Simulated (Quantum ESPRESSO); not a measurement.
# Band extrema and thermoelectric coefficients of AlN (2H polytype, cell built by hand), part 4 of 6

Aim: where do the bands of AlN (2H polytype, cell built by hand) have their extrema, how heavy are electrons and holes, and what Seebeck coefficient follows?

Quantum ESPRESSO 7.5; DFT PBEsol, scalar-relativistic, plane waves, GBRV ultrasoft pseudopotentials.

So far, gap on the ground-state mesh (eV): step 2 (a first look on a coarse mesh) 4.04; step 3 (relaxation) 4.08. The relaxed cell has a = 3.115, c = 4.988 Å (conventional setting).

## Step 5: Band mesh and path

A mesh of 18×18×8 points at fixed density shows where the extrema lie and feeds the interpolation.

The input, nscf.in:

```
 &control
  verbosity = 'high'
    calculation='nscf',
    prefix='x',
    outdir='./tmp',
    pseudo_dir='./pseudo',
 /
 &system
  nbnd = 18
    ibrav=0,
    nat=4,
    ntyp=2,
    ecutwfc=45.0,
    ecutrho=270.0,
    occupations='fixed',
 /
 &electrons
  diago_full_acc = .true.
  diago_thr_init = 1.0d-9
    conv_thr=1.0d-12,
    mixing_beta=0.7,
    electron_maxstep=100,
 /
ATOMIC_SPECIES
 Al     26.9815  Al.upf
 N      14.0070  N.upf
CELL_PARAMETERS angstrom
     3.114934814    0.000000000    0.000000000
    -1.557467407    2.697612680    0.000000000
     0.000000000    0.000000000    4.988432695
ATOMIC_POSITIONS crystal
 Al     0.333333333   0.666666667  -0.003393987
 Al     0.666666667   0.333333333   0.496606013
 N      0.333333333   0.666666667   0.378393987
 N      0.666666667   0.333333333   0.878393987
K_POINTS automatic
 18 18 8 0 0 0
```

On the command line:

```
> OMP_NUM_THREADS=1 mpirun -n 4 pw.x -nk 4 -in nscf.in > nscf.out
```

Output:

```text
[banner, memory and clock lines left out]
Program PWSCF v.7.5

     Atomic positions and unit cell read from directory:
     ./tmp/x.save/

     Message from routine setup:
     using ibrav=0 with symmetry is DISCOURAGED, use correct ibrav instead

     G-vector sticks info

     bravais-lattice index     =            0
     lattice parameter (alat)  =       5.8864  a.u.
     unit-cell volume          =     282.8716 (a.u.)^3
     number of atoms/cell      =            4
     number of atomic types    =            2
     number of electrons       =        16.00
     number of Kohn-Sham states=           18
     kinetic-energy cutoff     =      45.0000  Ry
     charge density cutoff     =     270.0000  Ry
     Exchange-correlation= SLA  PW   PSX  PSC
                           (   1   4  10   8   0   0   0)

     celldm(1)=   5.886374  celldm(2)=   0.000000  celldm(3)=   0.000000
     celldm(4)=   0.000000  celldm(5)=   0.000000  celldm(6)=   0.000000

     crystal axes: (cart. coord. in units of alat)
               a(1) = (   1.000000   0.000000   0.000000 )
               a(2) = (  -0.500000   0.866025   0.000000 )
               a(3) = (   0.000000   0.000000   1.601457 )

     reciprocal axes: (cart. coord. in units 2 pi/alat)
               b(1) = (  1.000000  0.577350 -0.000000 )
               b(2) = (  0.000000  1.154701  0.000000 )
               b(3) = (  0.000000 -0.000000  0.624432 )

     PseudoPot. # 1 for Al read from file:
     ./pseudo/Al.upf
     Pseudo is Ultrasoft + core correction, Zval =  3.0
     Using radial grid of  893 points,  3 beta functions with:
                l(1) =   0
                l(2) =   1
                l(3) =   2
     Q(r) pseudized with  8 coefficients,  rinner =    0.900   0.900   0.900
                                                       0.900   0.900

     PseudoPot. # 2 for N  read from file:
     ./pseudo/N.upf
     Pseudo is Ultrasoft + core correction, Zval =  5.0
     Using radial grid of  729 points,  4 beta functions with:
                l(1) =   0
                l(2) =   0
                l(3) =   1
                l(4) =   1
     Q(r) pseudized with  8 coefficients,  rinner =    0.900   0.900   0.900

     atomic species   valence    mass     pseudopotential
     Al                3.00    26.98150     Al( 1.00)
     N                 5.00    14.00700     N ( 1.00)

     12 Sym. Ops. (no inversion) found ( 6 have fractional translation)

   Cartesian axes

     site n.     atom                  positions (alat units)
         1        Al     tau(   1) = (  -0.0000000   0.5773503  -0.0054353  )
         2        Al     tau(   2) = (   0.5000000   0.2886751   0.7952929  )
         3        N      tau(   3) = (  -0.0000000   0.5773503   0.6059815  )
         4        N      tau(   4) = (   0.5000000   0.2886751   1.4067098  )

   Crystallographic axes

     site n.     atom                  positions (cryst. coord.)
         1        Al     tau(   1) = (  0.3333333  0.6666667 -0.0033940  )
         2        Al     tau(   2) = (  0.6666667  0.3333333  0.4966060  )
         3        N      tau(   3) = (  0.3333333  0.6666667  0.3783940  )
         4        N      tau(   4) = (  0.6666667  0.3333333  0.8783940  )

     number of k points=   185
                       cart. coord. in units 2pi/alat
        k(    1) = (   0.0000000   0.0000000   0.0000000), wk =   0.0007716
        k(    2) = (   0.0000000   0.0000000   0.0780539), wk =   0.0015432
        k(    3) = (   0.0000000   0.0000000   0.1561079), wk =   0.0015432
        k(    4) = (   0.0000000   0.0000000   0.2341618), wk =   0.0015432
        k(    5) = (   0.0000000   0.0000000  -0.3122158), wk =   0.0007716
        k(    6) = (   0.0000000   0.0641500   0.0000000), wk =   0.0046296
        [...]

                       cryst. coord.
        k(    1) = (   0.0000000   0.0000000   0.0000000), wk =   0.0007716
        k(    2) = (   0.0000000   0.0000000   0.1250000), wk =   0.0015432
        k(    3) = (   0.0000000   0.0000000   0.2500000), wk =   0.0015432
        k(    4) = (   0.0000000   0.0000000   0.3750000), wk =   0.0015432
        k(    5) = (   0.0000000   0.0000000  -0.5000000), wk =   0.0007716
        k(    6) = (   0.0000000   0.0555556   0.0000000), wk =   0.0046296
        [...]

     Dense  grid:    21229 G-vectors     FFT dimensions: (  32,  32,  50)

     Smooth grid:    11585 G-vectors     FFT dimensions: (  25,  25,  48)

     Dynamical RAM for                 wfc:       0.40 MB

     Dynamical RAM for     wfc (w. buffer):       0.40 MB

     Dynamical RAM for           str. fact:       0.65 MB

     Dynamical RAM for           local pot:       0.00 MB

     Dynamical RAM for          nlocal pot:       0.75 MB

     Dynamical RAM for                qrad:       1.26 MB

     Dynamical RAM for          rho,v,vnew:       2.14 MB

     Dynamical RAM for           G-vectors:       1.30 MB

     Dynamical RAM for          h,s,v(r/c):       0.06 MB

     Dynamical RAM for          <psi|beta>:       0.01 MB

     Dynamical RAM for                 psi:       0.79 MB

     Dynamical RAM for                hpsi:       0.79 MB

     Dynamical RAM for                spsi:       0.79 MB

     Dynamical RAM for      wfcinit/wfcrot:       0.80 MB

     Dynamical RAM for           addusdens:       5.26 MB

     The potential is recalculated from file :
     ./tmp/x.save/charge-density

     Starting wfcs are   16 randomized atomic wfcs +    2 random wfcs

     Band Structure Calculation
     Davidson diagonalization with overlap

     Computing kpt #:     1  of    47 on this pool

     Computing kpt #:     2  of    47 on this pool

     Computing kpt #:     3  of    47 on this pool

     Computing kpt #:     4  of    47 on this pool

     Computing kpt #:     5  of    47 on this pool

     Computing kpt #:     6  of    47 on this pool

     Computing kpt #:     7  of    47 on this pool

     Computing kpt #:     8  of    47 on this pool

     Computing kpt #:     9  of    47 on this pool

     Computing kpt #:    10  of    47 on this pool

     Computing kpt #:    11  of    47 on this pool

     Computing kpt #:    12  of    47 on this pool

     Computing kpt #:    13  of    47 on this pool

     Computing kpt #:    14  of    47 on this pool

     Computing kpt #:    15  of    47 on this pool

     Computing kpt #:    16  of    47 on this pool

[...]
Computing kpt #:    40  of    47 on this pool

     Computing kpt #:    41  of    47 on this pool

     Computing kpt #:    42  of    47 on this pool

     Computing kpt #:    43  of    47 on this pool

     Computing kpt #:    44  of    47 on this pool

     Computing kpt #:    45  of    47 on this pool

     Computing kpt #:    46  of    47 on this pool

     Computing kpt #:    47  of    47 on this pool

     ethr =  1.00E-09,  avg # of iterations = 24.6

     End of band structure calculation

          k = 0.0000 0.0000 0.0000 (  1437 PWs)   bands (ev):

    -8.1955  -5.9952   0.9088   6.1223   6.1223   6.7940   6.7940   7.0073
    11.0830  13.4895  17.4604  17.9496  17.9496  19.8461  19.9116  19.9116
    21.3074  21.3074

          k = 0.0000 0.0000 0.0781 (  1442 PWs)   bands (ev):

    -8.1347  -6.1204   1.1279   6.1465   6.1465   6.6441   6.7671   6.7671
    11.3820  13.5304  17.3534  17.9278  17.9278  19.3451  19.6813  19.6813
    21.5712  21.5712

          k = 0.0000 0.0000 0.1561 (  1466 PWs)   bands (ev):

    -7.9556  -6.4451   1.7306   5.7839   6.2160   6.2160   6.6910   6.6910
    12.0469  13.6126  17.1126  17.9198  17.9198  18.4718  19.1828  19.1828
    22.2950  22.2950

          k = 0.0000 0.0000 0.2342 (  1448 PWs)   bands (ev):

    -7.6685  -6.8661   2.6023   4.7263   6.3217   6.3217   6.5788   6.5788
    12.7628  13.6029  16.9539  17.6666  18.0171  18.0171  18.6706  18.6706
    23.3540  23.3540

     [... levels at further points cut ...]
          k = 0.3333 0.5774-0.3122 (  1428 PWs)   bands (ev):

    -5.5892  -5.5892   2.0926   2.0926   3.0578   3.0578   6.1804   6.1804
    14.2789  14.2789  14.6603  14.6603  18.7100  18.7100  20.6339  20.6339
    22.6931  22.6931

     highest occupied, lowest unoccupied level (ev):     7.0073   11.0830

     XML data file, pseudopotentials, collected wavefunctions
```

The job ended after 8.8 s (4 MPI ranks of Intel Xeon at 2.70GHz, shared host; peak memory 0.08 GiB).

Numbers from this step:

| Quantity | Value |
| --- | --- |
| gap on the band mesh | 4.076 eV |

## Step 6: Bands along a path

Eigenvalues along a path through the zone show the dispersion between the points of the mesh.

A path through the symmetry points, for the eye.

bands.in, as its differences from nscf.in of step 5:

```diff
@@ -2,3 +2,3 @@
   verbosity = 'high'
-    calculation='nscf',
+    calculation='bands',
     prefix='x',
@@ -35,3 +35,12 @@
  N      0.666666667   0.333333333   0.878393987
-K_POINTS automatic
- 18 18 8 0 0 0
+K_POINTS crystal
+ 75
+   0.000000000  0.000000000  0.000000000 1
+   0.062500000  0.000000000  0.000000000 1
+   0.125000000  0.000000000  0.000000000 1
+   0.187500000  0.000000000  0.000000000 1
+   0.250000000  0.000000000  0.000000000 1
+   0.312500000  0.000000000  0.000000000 1
+   0.375000000  0.000000000  0.000000000 1
+   0.437500000  0.000000000  0.000000000 1
+      [... 67 more points cut here ...]
```

On the command line:

```
> OMP_NUM_THREADS=1 mpirun -n 4 pw.x -nk 4 -in bands.in > bands.out
```

Output:

```text
[banner, memory and clock lines left out]
Program PWSCF v.7.5

     Atomic positions and unit cell read from directory:
     ./tmp/x.save/

     Message from routine setup:
     using ibrav=0 with symmetry is DISCOURAGED, use correct ibrav instead

     G-vector sticks info

     bravais-lattice index     =            0
     lattice parameter (alat)  =       5.8864  a.u.
     unit-cell volume          =     282.8716 (a.u.)^3
     number of atoms/cell      =            4
     number of atomic types    =            2
     number of electrons       =        16.00
     number of Kohn-Sham states=           18
     kinetic-energy cutoff     =      45.0000  Ry
     charge density cutoff     =     270.0000  Ry
     Exchange-correlation= SLA  PW   PSX  PSC
                           (   1   4  10   8   0   0   0)

     celldm(1)=   5.886374  celldm(2)=   0.000000  celldm(3)=   0.000000
     celldm(4)=   0.000000  celldm(5)=   0.000000  celldm(6)=   0.000000

     crystal axes: (cart. coord. in units of alat)
               a(1) = (   1.000000   0.000000   0.000000 )
               a(2) = (  -0.500000   0.866025   0.000000 )
               a(3) = (   0.000000   0.000000   1.601457 )

     reciprocal axes: (cart. coord. in units 2 pi/alat)
               b(1) = (  1.000000  0.577350 -0.000000 )
               b(2) = (  0.000000  1.154701  0.000000 )
               b(3) = (  0.000000 -0.000000  0.624432 )

     PseudoPot. # 1 for Al read from file:
     ./pseudo/Al.upf
     Pseudo is Ultrasoft + core correction, Zval =  3.0
     Using radial grid of  893 points,  3 beta functions with:
                l(1) =   0
                l(2) =   1
                l(3) =   2
     Q(r) pseudized with  8 coefficients,  rinner =    0.900   0.900   0.900
                                                       0.900   0.900

     PseudoPot. # 2 for N  read from file:
     ./pseudo/N.upf
     Pseudo is Ultrasoft + core correction, Zval =  5.0
     Using radial grid of  729 points,  4 beta functions with:
                l(1) =   0
                l(2) =   0
                l(3) =   1
                l(4) =   1
     Q(r) pseudized with  8 coefficients,  rinner =    0.900   0.900   0.900

     atomic species   valence    mass     pseudopotential
     Al                3.00    26.98150     Al( 1.00)
     N                 5.00    14.00700     N ( 1.00)

     12 Sym. Ops. (no inversion) found ( 6 have fractional translation)

   Cartesian axes

     site n.     atom                  positions (alat units)
         1        Al     tau(   1) = (  -0.0000000   0.5773503  -0.0054353  )
         2        Al     tau(   2) = (   0.5000000   0.2886751   0.7952929  )
         3        N      tau(   3) = (  -0.0000000   0.5773503   0.6059815  )
         4        N      tau(   4) = (   0.5000000   0.2886751   1.4067098  )

   Crystallographic axes

     site n.     atom                  positions (cryst. coord.)
         1        Al     tau(   1) = (  0.3333333  0.6666667 -0.0033940  )
         2        Al     tau(   2) = (  0.6666667  0.3333333  0.4966060  )
         3        N      tau(   3) = (  0.3333333  0.6666667  0.3783940  )
         4        N      tau(   4) = (  0.6666667  0.3333333  0.8783940  )

     number of k points=    75
                       cart. coord. in units 2pi/alat
        k(    1) = (   0.0000000   0.0000000   0.0000000), wk =   0.0266667
        k(    2) = (   0.0625000   0.0360844   0.0000000), wk =   0.0266667
        k(    3) = (   0.1250000   0.0721688   0.0000000), wk =   0.0266667
        k(    4) = (   0.1875000   0.1082532   0.0000000), wk =   0.0266667
        k(    5) = (   0.2500000   0.1443376   0.0000000), wk =   0.0266667
        k(    6) = (   0.3125000   0.1804220   0.0000000), wk =   0.0266667
        [...]

                       cryst. coord.
        k(    1) = (   0.0000000   0.0000000   0.0000000), wk =   0.0266667
        k(    2) = (   0.0625000   0.0000000   0.0000000), wk =   0.0266667
        k(    3) = (   0.1250000   0.0000000   0.0000000), wk =   0.0266667
        k(    4) = (   0.1875000  -0.0000000   0.0000000), wk =   0.0266667
        k(    5) = (   0.2500000   0.0000000   0.0000000), wk =   0.0266667
        k(    6) = (   0.3125000   0.0000000   0.0000000), wk =   0.0266667
        [...]

     Dense  grid:    21229 G-vectors     FFT dimensions: (  32,  32,  50)

     Smooth grid:    11585 G-vectors     FFT dimensions: (  25,  25,  48)

     Dynamical RAM for                 wfc:       0.40 MB

     Dynamical RAM for     wfc (w. buffer):       0.40 MB

     Dynamical RAM for           str. fact:       0.65 MB

     Dynamical RAM for           local pot:       0.00 MB

     Dynamical RAM for          nlocal pot:       0.75 MB

     Dynamical RAM for                qrad:       1.26 MB

     Dynamical RAM for          rho,v,vnew:       2.14 MB

     Dynamical RAM for           G-vectors:       1.30 MB

     Dynamical RAM for          h,s,v(r/c):       0.06 MB

     Dynamical RAM for          <psi|beta>:       0.01 MB

     Dynamical RAM for                 psi:       0.79 MB

     Dynamical RAM for                hpsi:       0.79 MB

     Dynamical RAM for                spsi:       0.79 MB

     Dynamical RAM for      wfcinit/wfcrot:       0.80 MB

     Dynamical RAM for           addusdens:       5.26 MB

     The potential is recalculated from file :
     ./tmp/x.save/charge-density

     Starting wfcs are   16 randomized atomic wfcs +    2 random wfcs

     Band Structure Calculation
     Davidson diagonalization with overlap

     Computing kpt #:     1  of    19 on this pool

     Computing kpt #:     2  of    19 on this pool

     Computing kpt #:     3  of    19 on this pool

     Computing kpt #:     4  of    19 on this pool

     Computing kpt #:     5  of    19 on this pool

     Computing kpt #:     6  of    19 on this pool

     Computing kpt #:     7  of    19 on this pool

     Computing kpt #:     8  of    19 on this pool

     Computing kpt #:     9  of    19 on this pool

     Computing kpt #:    10  of    19 on this pool

     Computing kpt #:    11  of    19 on this pool

     Computing kpt #:    12  of    19 on this pool

     Computing kpt #:    13  of    19 on this pool

     Computing kpt #:    14  of    19 on this pool

     Computing kpt #:    15  of    19 on this pool

     Computing kpt #:    16  of    19 on this pool

     Computing kpt #:    17  of    19 on this pool

     Computing kpt #:    18  of    19 on this pool

     Computing kpt #:    19  of    19 on this pool

     ethr =  1.00E-09,  avg # of iterations = 26.5

     End of band structure calculation

          k = 0.0000 0.0000 0.0000 (  1437 PWs)   bands (ev):

    -8.1955  -5.9952   0.9088   6.1223   6.1223   6.7940   6.7940   7.0073
    11.0830  13.4895  17.4604  17.9496  17.9496  19.8461  19.9116  19.9116
    21.3074  21.3074

          k = 0.0625 0.0361 0.0000 (  1431 PWs)   bands (ev):

    -8.1448  -5.9660   0.9687   5.8801   6.0525   6.5445   6.7869   6.9857
    11.3329  13.7064  17.2527  17.5793  18.0939  19.7178  19.9272  19.9733
    20.6068  21.0639

          k = 0.1250 0.0722 0.0000 (  1433 PWs)   bands (ev):

    -7.9952  -5.8826   1.1466   5.2379   5.8728   5.9576   6.7525   6.9120
    11.9170  14.2249  16.6337  16.8906  18.5049  19.3386  19.6296  19.8875
    20.4293  20.9217

          k = 0.1875 0.1083 0.0000 (  1429 PWs)   bands (ev):

    -7.7539  -5.7583   1.4374   4.3841   5.2429   5.6381   6.6800   6.7737
    12.5690  14.6321  15.7287  16.5466  18.9231  19.0153  19.0465  19.5398
    20.8582  21.3943

     [... levels at further points cut ...]
          k = 0.3333 0.5774 0.0000 (  1428 PWs)   bands (ev):

    -5.6356  -5.6356   2.0829   3.1505   3.1505   4.5011   4.5667   4.5667
    11.8859  15.2226  16.5296  16.5296  18.3295  18.3295  19.8993  21.4148
    21.4148  25.3301

     XML data file, pseudopotentials, collected wavefunctions
```

The job ended after 4.6 s (4 MPI ranks; peak memory 0.08 GiB).

The electronic bands at the labelled points (eV, zero at the Fermi or highest occupied level of the dense run; v1 is the highest filled band, c1 the lowest empty one):

| point | v4 | v3 | v2 | v1 | c1 | c2 | c3 | c4 |
| --- | --- | --- | --- | --- | --- | --- | --- | --- |
| Γ | -0.89 | -0.21 | -0.21 | 0.00 | 4.08 | 6.48 | 10.45 | 10.94 |
| M | -3.41 | -2.15 | -1.83 | -0.71 | 5.64 | 5.67 | 8.00 | 10.13 |
| K | -3.86 | -2.51 | -2.44 | -2.44 | 4.88 | 8.21 | 9.52 | 9.52 |
| Γ | -0.89 | -0.21 | -0.21 | 0.00 | 4.08 | 6.48 | 10.45 | 10.94 |
| A | -0.56 | -0.56 | -0.56 | -0.56 | 6.32 | 6.32 | 10.11 | 10.11 |
| L | -1.51 | -1.51 | -1.40 | -1.40 | 5.15 | 5.15 | 9.05 | 9.05 |
| H | -3.95 | -3.95 | -0.83 | -0.83 | 7.27 | 7.27 | 7.65 | 7.65 |
| A | -0.56 | -0.56 | -0.56 | -0.56 | 6.32 | 6.32 | 10.11 | 10.11 |
| jump to L | -1.51 | -1.51 | -1.40 | -1.40 | 5.15 | 5.15 | 9.05 | 9.05 |
| M | -3.41 | -2.15 | -1.83 | -0.71 | 5.64 | 5.67 | 8.00 | 10.13 |
| jump to H | -3.95 | -3.95 | -0.83 | -0.83 | 7.27 | 7.27 | 7.65 | 7.65 |
| K | -3.86 | -2.51 | -2.44 | -2.44 | 4.88 | 8.21 | 9.52 | 9.52 |

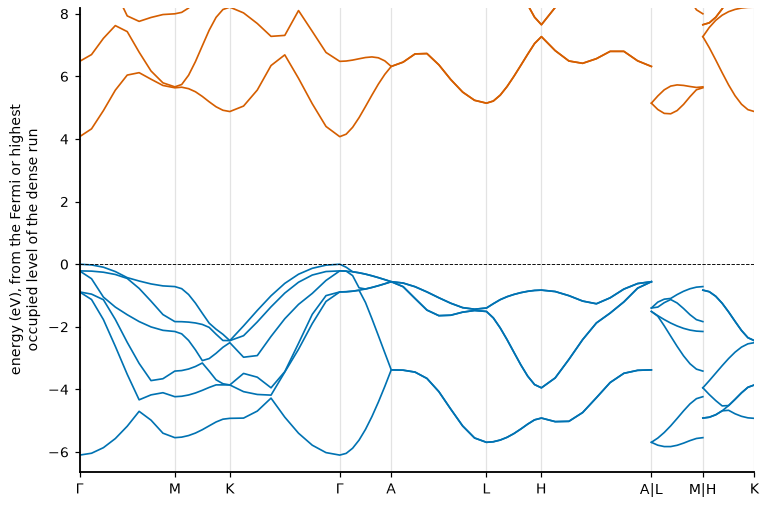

Electronic bands along the path; lines of filled and empty bands in two colours.

The path shows a direct gap of 4.08 eV (valence top at Γ, conduction bottom at Γ).

(Part 4 of 6 ends here.)

[Launcher and loader lines and one remark on files are left out of these logs.]

[Logs are printed without paths, hosts, clocks, repeated set-up lines and the standing remarks that a program may print on its own settings, such as how far it seeks lower states.]

[Hosts, paths, dates, database ids (printed as entryN), source tags and the programs' standing remarks are cut or masked in the printed files.]
